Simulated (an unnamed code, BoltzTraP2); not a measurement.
# Strain and the band edges of SrTlBr3 (invented, started as perovskite)

What does a small strain do to the gap and valleys of SrTlBr3 (invented, started as perovskite)? The cell was relaxed beforehand at this level; its volume lies 24.2 % under that of the starting entry.

Program: the unnamed code. Level of theory: DFT LDA, scalar-relativistic, plane waves, PAW. Results are calculated unless marked as measured.

**1. Set-up**

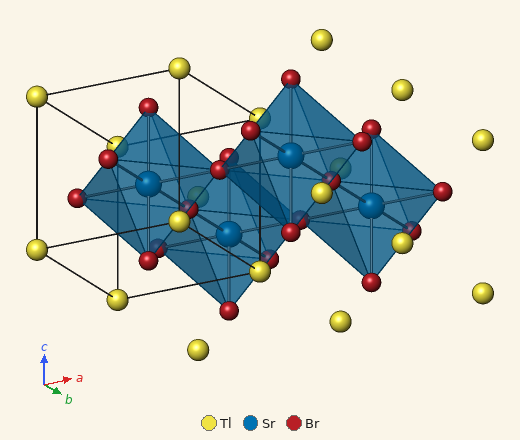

The starting structure, seen from a free direction (thallium yellow, strontium blue, bromine red). 2×2×1 cells are drawn. Some periodic images of atoms are drawn too.

**2. Tight relaxation**

The runs that follow take small differences, which need a base closer to rest than an ordinary relaxation gives.

The input, input.yaml:

```yaml
crystal:
  lattice:
    - [5.7258137285, 0.0, 0.0]
    - [0.0, 5.7258137285, 0.0]
    - [0.0, 0.0, 5.7258137285]
  atoms:
    - { symbol: Tl, position: [0.0, 0.0, 0.0] }
    - { symbol: Sr, position: [0.5, 0.5, 0.5] }
    - { symbol: Br, position: [0.5, 0.5, 0.0] }
    - { symbol: Br, position: [0.5, 0.0, 0.5] }
    - { symbol: Br, position: [0.0, 0.5, 0.5] }
kpoints:
  mp_grid: { grid: [4, 4, 4] }
hamiltonian:
  xc: lda
scf:
  occupations: { method: fixed }
output:
  forces: true
  stress: true
  eigenvalues: true
relax:
  adjacent_minimum: "off"
  f_tol: 0.001
  max_steps: 60
  cell: { stress_tol: 0.01 }
```

The run is started by

```console
$ dft run input.yaml --threads 4 --pin off --max-ram 9216MiB --backend cpu --events-out ev --progress --plain --runs-dir out
```

Numbers of over 12 decimals in the logs are rounded to 6 here.

What it wrote:

```text
Engine: dft, aarch64-unknown-linux-gnu
Pseudopotentials: kind: paw
Pseudopotential: Tl, paw, valence charge 13, recommended cutoff 420 eV (normal), Tl.paw
Pseudopotential: Sr, paw, valence charge 10, recommended cutoff 420 eV (normal), Sr.paw
Pseudopotential: Br, paw, valence charge 7, recommended cutoff 420 eV (normal), Br.paw
Functional definition: SPW92
  exchange = slater_x
[...]
cell:  # Å, volume = 187.6293 Å³
    - [5.724886364595, 0, 0]
    - [0, 5.724886364595, 0.0]
    - [0, 0.0, 5.724886364595]
  atoms:
    - { symbol: Tl, position: [0, 0, 0] }
    - { symbol: Sr, position: [0.500000, 0.500000, 0.500000] }
    - { symbol: Br, position: [0.500000, 0.500000, 0] }
    - { symbol: Br, position: [0.500000, 0, 0.500000] }
    - { symbol: Br, position: [0, 0.500000, 0.500000] }
[key lines of the parts left out:]
SCF converged after 5 iterations
Free energy (F): -22679.435901 eV
Fermi energy:    2.061306 eV
P = ⅓ Tr σ = -0.0071 GPa (-0.071 kbar)
```

Run time: 2.4 s. Hardware: 4 threads of Arm Neoverse V2, shared host; peak memory 0.46 GiB; 8.4 s of CPU time.

Little changed from the start: no atom moved by 0.005 Å and no cell edge by 0.1 %.

Numbers from this step:

| Property | Result |
| --- | --- |
| free energy | -22679.4359 eV |
| pressure | -0.007062 GPa |
| energy per atom | -4535.8872 eV |
| volume per atom | 37.53 Å³ |
| VBM k | -0.5, -0.5, -0.5 |
| CBM k | 0, 0, -0.5 |
| gap on the ground-state mesh | 2.960 eV |
| direct gap on the ground-state mesh | 3.283 eV |

**3. Curvature at the band edges**

The curvature is taken from levels at small steps around each extremum, in 13 directions and at two step lengths.

The input, input.yaml:

```yaml
crystal:
  lattice:
    - [5.7248863646, 0.0, 0.0]
    - [0.0, 5.7248863646, 0.0]
    - [0.0, 0.0, 5.7248863646]
  atoms:
    - { symbol: Tl, position: [0.0, 0.0, 0.0] }
    - { symbol: Sr, position: [0.5, 0.5, 0.5] }
    - { symbol: Br, position: [0.5, 0.5, 0.0] }
    - { symbol: Br, position: [0.5, 0.0, 0.5] }
    - { symbol: Br, position: [0.0, 0.5, 0.5] }
kpoints:
  mp_grid: { grid: [4, 4, 4] }
hamiltonian:
  xc: lda
scf:
  occupations: { method: gaussian, width: 0.01 }
  n_extra_bands: 11
output:
  eigenvalues: true
  eigenstates:
    kpoints:
      - [0.0, 0.0, -0.5]
      - [0.007289152, 0.0, -0.5]
      - [0.0, 0.007289152, -0.5]
      - [0.0, 0.0, -0.492710848]
      - [0.005154209, 0.005154209, -0.5]
      - [0.005154209, -0.005154209, -0.5]
      - [0.005154209, 0.0, -0.494845791]
      - [0.005154209, 0.0, -0.505154209]
      [... 151 more points cut here ...]
checkpoint:
  read: start.run
  write: ck
  compress: false
  write_wavefunctions: false
  write_every: 100000
```

What it wrote:

```text
[...]
Crystal: 5 atoms, lattice volume = 187.629 Å³
Basis set: ecut = 420 eV, 3743 PW (Γ)
Bands: 33, of which v1, the nominal top of the filled ones, is band 22 counted from 1 (21 counted from 0)
Symmetry: 48 space group operations
[...]
k-points: 10 of 64
[...]
--- Band table (eV; the first three rows and the last of 10) ---
  k-point 0: bands = [... 18 lower, 1.4869, 1.7904, 1.7904, 1.7904, 6.7053, 6.7053, 6.7053, 7.1276, ... 7 higher]
  k-point 1: bands = [... 18 lower, 1.4238, 1.4272, 1.7421, 1.7421, 5.6726, 6.4080, 6.4080, 7.1870, ... 7 higher]
  k-point 2: bands = [... 18 lower, 1.3634, 1.4260, 1.7387, 1.7387, 5.0213, 6.1998, 6.1998, 7.2512, ... 7 higher]
  k-point 9: bands = [... 18 lower, 0.5087, 2.0613, 2.0613, 2.0613, 6.5676, 6.5676, 6.5676, 8.9905, ... 7 higher]
[key lines of the parts left out:]
SCF converged after 3 iterations
Free energy (F): -22679.435901 eV
Fermi energy:    3.541315 eV
```

Run time: 9.3 s. Hardware: 4 threads; peak memory 0.72 GiB; 36 s of CPU time.

This step gave:

```
gap                             : 2.96 eV
least direct gap at the extrema : 3.283 eV
```

Principal masses from central differences at 0.008 and 0.03 1/Å; none where several bands meet, where no mass tensor could be fitted or where the gap at the point is too small for a parabola. Band extrema:

```
      band  point    k1    k2    k3  valleys in the zone  degeneracy  E - E_VBM (eV)  direct gap there (eV)  m1 (m_e)  m2 (m_e)  m3 (m_e)  DOS mass of one valley (m_e)  conductivity mass (m_e)  non-parabolicity (1/eV)
conduction      X     0     0  -0.5                    3           1            2.96                  3.283     0.394      0.52      0.52                         0.474                     0.47                        -
   valence      R  -0.5  -0.5  -0.5                    1           3               0                  4.506         -         -         -                             -                        -                        -
   valence      Γ     0     0     0                    1           3          -0.271                  4.915         -         -         -                             -                        -                        -
```

The refined gap is 2.960 eV, within a few meV of the value on the ground-state mesh. The valence top is threefold here, which spin–orbit coupling would split.

**4. Strained cell: uniform, +0.5 %**

Uniform scaling of the cell gives the volume potentials and the stiffness against it.

The cell differs from the one that the last finished run ended in (a 5.725 → 5.754 Å, b 5.725 → 5.754 Å, c 5.725 → 5.754 Å).

The input, input.yaml:

```yaml
crystal:
  lattice:
    - [5.7535107964, 0.0, 0.0]
    - [0.0, 5.7535107964, 0.0]
    - [0.0, 0.0, 5.7535107964]
  atoms:
    - { symbol: Tl, position: [0.0, 0.0, 0.0] }
    - { symbol: Sr, position: [0.5, 0.5, 0.5] }
    - { symbol: Br, position: [0.5, 0.5, 0.0] }
    - { symbol: Br, position: [0.5, 0.0, 0.5] }
    - { symbol: Br, position: [0.0, 0.5, 0.5] }
kpoints:
  mp_grid: { grid: [4, 4, 4] }
hamiltonian:
  xc: lda
scf:
  occupations: { method: gaussian, width: 0.01 }
  n_extra_bands: 9
output:
  forces: true
  stress: true
  eigenvalues: true
  eigenstates:
    kpoints: [[0.0, 0.0, 0.5], [0.0, 0.5, 0.0], [0.5, 0.0, 0.0], [0.5, 0.5, 0.5]]
  write_potential: true
  volumetric_format: npy
```

What it wrote:

```text
[...]
Crystal: 5 atoms, lattice volume = 190.458 Å³
Basis set: ecut = 420 eV, 3743 PW (Γ)
Bands: 31, of which v1, the nominal top of the filled ones, is band 22 counted from 1 (21 counted from 0)
Symmetry: 48 space group operations
[...]
k-points: 10 of 64
[...]
k-point 0: bands = [... 18 lower, 1.3816, 1.6632, 1.6632, 1.6632, 6.5376, 6.5376, 6.5376, 7.0160, ... 5 higher]
  k-point 1: bands = [... 18 lower, 1.3145, 1.3206, 1.6174, 1.6174, 5.5286, 6.2522, 6.2522, 7.0745, ... 5 higher]
  k-point 2: bands = [... 18 lower, 1.2621, 1.3067, 1.6157, 1.6157, 4.8936, 6.0496, 6.0496, 7.1377, ... 5 higher]
  k-point 9: bands = [... 18 lower, 0.4140, 1.9405, 1.9405, 1.9405, 6.4021, 6.4021, 6.4021, 8.8358, ... 5 higher]
[key lines of the parts left out:]
SCF converged after 6 iterations
Free energy (F): -22679.432720 eV
Fermi energy:    3.417059 eV
P = ⅓ Tr σ = -0.3526 GPa (-3.526 kbar)
```

The job ended after 1.3 s (4 threads; peak memory 0.45 GiB).

From the run's Fermi level; bands 1 to 22 are filled. Levels at the listed points:

```
 k1   k2   k3  band 20 (eV)  band 21 (eV)  band 22 (eV)  band 23 (eV)  band 24 (eV)  band 25 (eV)
  0    0  0.5         -2.11        -1.801        -1.801         1.476         2.633         2.633
  0  0.5    0         -2.11        -1.801        -1.801         1.476         2.633         2.633
0.5    0    0         -2.11        -1.801        -1.801         1.476         2.633         2.633
0.5  0.5  0.5        -1.476        -1.476        -1.476         2.985         2.985         2.985
```

The pressure is -0.35 GPa.

The run ends at a pressure of -0.35 GPa.

**5. Strained cell: uniform, -0.5 %**

The opposite sign, so that central differences cancel the even orders.

The cell differs from the one that the last finished run ended in (a 5.754 → 5.696 Å, b 5.754 → 5.696 Å, c 5.754 → 5.696 Å).

Changes to input.yaml since step 4:

```diff
@@ -2,5 +2,5 @@
   lattice:
-    - [5.7535107964, 0.0, 0.0]
-    - [0.0, 5.7535107964, 0.0]
-    - [0.0, 0.0, 5.7535107964]
+    - [5.6962619328, 0.0, 0.0]
+    - [0.0, 5.6962619328, 0.0]
+    - [0.0, 0.0, 5.6962619328]
   atoms:
```

What it wrote:

```text
[...]
Crystal: 5 atoms, lattice volume = 184.829 Å³
Basis set: ecut = 420 eV, 3695 PW (Γ)
Bands: 31, of which v1, the nominal top of the filled ones, is band 22 counted from 1 (21 counted from 0)
Symmetry: 48 space group operations
[...]
k-points: 10 of 64
[...]
k-point 0: bands = [... 18 lower, 1.5947, 1.9214, 1.9214, 1.9214, 6.8765, 6.8765, 6.8765, 7.2411, ... 5 higher]
  k-point 1: bands = [... 18 lower, 1.5294, 1.5431, 1.8706, 1.8706, 5.8196, 6.5665, 6.5665, 7.3013, ... 5 higher]
  k-point 2: bands = [... 18 lower, 1.4670, 1.5490, 1.8656, 1.8656, 5.1516, 6.3527, 6.3527, 7.3665, ... 5 higher]
  k-point 9: bands = [... 18 lower, 0.6057, 2.1850, 2.1850, 2.1850, 6.7364, 6.7364, 6.7364, 9.1482, ... 5 higher]
[key lines of the parts left out:]
SCF converged after 6 iterations
Free energy (F): -22679.432835 eV
Fermi energy:    3.668303 eV
P = ⅓ Tr σ = 0.3660 GPa (3.660 kbar)
```

The job ended after 1.3 s (4 threads; peak memory 0.45 GiB).

From the run's Fermi level; bands 1 to 22 are filled. Levels at the listed points:

```
 k1   k2   k3  band 20 (eV)  band 21 (eV)  band 22 (eV)  band 23 (eV)  band 24 (eV)  band 25 (eV)
  0    0  0.5        -2.119        -1.803        -1.803         1.483         2.684         2.684
  0  0.5    0        -2.119        -1.803        -1.803         1.483         2.684         2.684
0.5    0    0        -2.119        -1.803        -1.803         1.483         2.684         2.684
0.5  0.5  0.5        -1.483        -1.483        -1.483         3.068         3.068         3.068
```

The pressure is 0.37 GPa.

The run ends at a pressure of 0.37 GPa.

**6. Strained cell: along z, +0.5 %**

A stretch along z lowers the symmetry: it can split degenerate edges and shift valleys on the z axis against those on x and y.

The cell differs from the one that the last finished run ended in (a 5.696 → 5.725 Å, b 5.696 → 5.725 Å, c 5.696 → 5.754 Å).

Changes to input.yaml since step 5:

```diff
@@ -2,5 +2,5 @@
   lattice:
-    - [5.6962619328, 0.0, 0.0]
-    - [0.0, 5.6962619328, 0.0]
-    - [0.0, 0.0, 5.6962619328]
+    - [5.7248863646, 0.0, 0.0]
+    - [0.0, 5.7248863646, 0.0]
+    - [0.0, 0.0, 5.7535107964]
   atoms:
```

What it wrote:

```text
[...]
Crystal: 5 atoms, lattice volume = 188.567 Å³
Basis set: ecut = 420 eV, 3743 PW (Γ)
Bands: 31, of which v1, the nominal top of the filled ones, is band 22 counted from 1 (21 counted from 0)
Symmetry: 16 space group operations
[...]
k-points: 18 of 64
[...]
k-point 0: bands = [... 18 lower, 1.4530, 1.7429, 1.7502, 1.7502, 6.6422, 6.6527, 6.6527, 7.0902, ... 5 higher]
  k-point 1: bands = [... 18 lower, 1.3879, 1.3880, 1.7050, 1.7050, 5.6271, 6.3623, 6.3623, 7.1478, ... 5 higher]
  k-point 2: bands = [... 18 lower, 1.3299, 1.3803, 1.7021, 1.7021, 4.9863, 6.1590, 6.1590, 7.2096, ... 5 higher]
  k-point 17: bands = [... 18 lower, 0.4853, 2.0175, 2.0175, 2.0271, 6.5106, 6.5130, 6.5130, 8.9361, ... 5 higher]
[key lines of the parts left out:]
SCF converged after 6 iterations
Free energy (F): -22679.435012 eV
Fermi energy:    3.500890 eV
P = ⅓ Tr σ = -0.1236 GPa (-1.236 kbar)
```

It took 1.9 s on 4 threads; peak memory 0.48 GiB; 7.1 s of CPU time.

From the run's Fermi level; bands 1 to 22 are filled. Levels at the listed points:

```
 k1   k2   k3  band 20 (eV)  band 21 (eV)  band 22 (eV)  band 23 (eV)  band 24 (eV)  band 25 (eV)
  0    0  0.5        -2.121        -1.799        -1.799         1.485         2.658         2.658
  0  0.5    0        -2.111        -1.808        -1.804         1.474         2.641         2.647
0.5    0    0        -2.111        -1.808        -1.804         1.474         2.641         2.647
0.5  0.5  0.5        -1.483        -1.483        -1.474          3.01         3.012         3.012
```

At this level the gap is 2.95 eV on the k-mesh of the self-consistent run, which can miss the band edges.

**7. Strained cell: along z, -0.5 %**

The opposite sign, so that central differences cancel the even orders.

The cell differs from the one that the last finished run ended in (c 5.754 → 5.696 Å).

Changes to input.yaml since step 6:

```diff
@@ -4,3 +4,3 @@
     - [0.0, 5.7248863646, 0.0]
-    - [0.0, 0.0, 5.7535107964]
+    - [0.0, 0.0, 5.6962619328]
   atoms:
```

What it wrote:

```text
[...]
Crystal: 5 atoms, lattice volume = 186.691 Å³
Basis set: ecut = 420 eV, 3727 PW (Γ)
Bands: 31, of which v1, the nominal top of the filled ones, is band 22 counted from 1 (21 counted from 0)
Symmetry: 16 space group operations
[...]
k-points: 18 of 64
[...]
k-point 0: bands = [... 18 lower, 1.5256, 1.8311, 1.8311, 1.8392, 6.7586, 6.7586, 6.7693, 7.1651, ... 5 higher]
  k-point 1: bands = [... 18 lower, 1.4599, 1.4671, 1.7797, 1.7797, 5.7185, 6.4542, 6.4542, 7.2267, ... 5 higher]
  k-point 2: bands = [... 18 lower, 1.3972, 1.4723, 1.7759, 1.7759, 5.0566, 6.2409, 6.2409, 7.2934, ... 5 higher]
  k-point 17: bands = [... 18 lower, 0.5492, 2.0958, 2.1054, 2.1054, 6.6229, 6.6229, 6.6250, 9.0373, ... 5 higher]
[key lines of the parts left out:]
SCF converged after 6 iterations
Free energy (F): -22679.435061 eV
Fermi energy:    3.580987 eV
P = ⅓ Tr σ = 0.1159 GPa (1.159 kbar)
```

Wall time 1.9 s (4 threads); peak memory 0.48 GiB.

From the run's Fermi level; bands 1 to 22 are filled. Levels at the listed points:

```
 k1   k2   k3  band 20 (eV)  band 21 (eV)  band 22 (eV)  band 23 (eV)  band 24 (eV)  band 25 (eV)
  0    0  0.5        -2.109        -1.805        -1.805         1.476          2.66          2.66
  0  0.5    0        -2.117          -1.8        -1.795         1.488         2.671         2.677
0.5    0    0        -2.117          -1.8        -1.795         1.488         2.671         2.677
0.5  0.5  0.5        -1.485        -1.476        -1.476         3.042         3.042         3.044
```

The run ends at a pressure of 0.12 GPa.

**8. Strained cell: shear along [111], +0.5 %**

A shear along [111] gives the trigonal potential and C44.

The cell differs from the one that the last finished run ended in (c 5.696 → 5.725 Å, α 90.0 → 89.4°, β 90.0 → 89.4°, γ 90.0 → 89.4°).

Changes to input.yaml since step 7:

```diff
@@ -2,5 +2,5 @@
   lattice:
-    - [5.7248863646, 0.0, 0.0]
-    - [0.0, 5.7248863646, 0.0]
-    - [0.0, 0.0, 5.6962619328]
+    - [5.7248863646, 0.0286244318, 0.0286244318]
+    - [0.0286244318, 5.7248863646, 0.0286244318]
+    - [0.0286244318, 0.0286244318, 5.7248863646]
   atoms:
```

What it wrote:

```text
[...]
Crystal: 5 atoms, lattice volume = 187.615 Å³
Basis set: ecut = 420 eV, 3731 PW (Γ)
Bands: 31, of which v1, the nominal top of the filled ones, is band 22 counted from 1 (21 counted from 0)
Symmetry: 12 space group operations
[...]
k-points: 13 of 64
[...]
k-point 0: bands = [... 18 lower, 1.5112, 1.7688, 1.8047, 1.8047, 6.6734, 6.7235, 6.7235, 7.1247, ... 5 higher]
  k-point 1: bands = [... 18 lower, 1.4272, 1.4311, 1.7226, 1.7645, 5.6731, 6.3899, 6.4275, 7.1893, ... 5 higher]
  k-point 2: bands = [... 18 lower, 1.3641, 1.4270, 1.7157, 1.7639, 5.0216, 6.1778, 6.2225, 7.2544, ... 5 higher]
  k-point 12: bands = [... 18 lower, 0.5094, 2.0566, 2.0659, 2.0659, 6.5347, 6.5865, 6.5865, 8.9780, ... 5 higher]
[key lines of the parts left out:]
SCF converged after 6 iterations
Free energy (F): -22679.435663 eV
Fermi energy:    3.543728 eV
P = ⅓ Tr σ = -0.0066 GPa (-0.066 kbar)
```

Elapsed: 1.6 s, on 4 threads; peak memory 0.47 GiB.

From the run's Fermi level; bands 1 to 22 are filled. Levels at the listed points:

```
 k1   k2   k3  band 20 (eV)  band 21 (eV)  band 22 (eV)  band 23 (eV)  band 24 (eV)  band 25 (eV)
  0    0  0.5        -2.117        -1.828         -1.78         1.478         2.634         2.679
  0  0.5    0        -2.117        -1.828         -1.78         1.478         2.634         2.679
0.5    0    0        -2.117        -1.828         -1.78         1.478         2.634         2.679
0.5  0.5  0.5        -1.487        -1.478        -1.478         2.991         3.043         3.043
```

The run ends at a pressure of -0.01 GPa.

[end of part 1 of 2]

[Launcher and loader lines and one remark on files are left out of these logs.]

[Logs are printed without paths, hosts, clocks, repeated set-up lines and the standing remarks that a program may print on its own settings, such as how far it seeks lower states.]

[Hosts, paths, dates, database ids (printed as entryN), source tags and the programs' standing remarks are cut or masked in the printed files.]
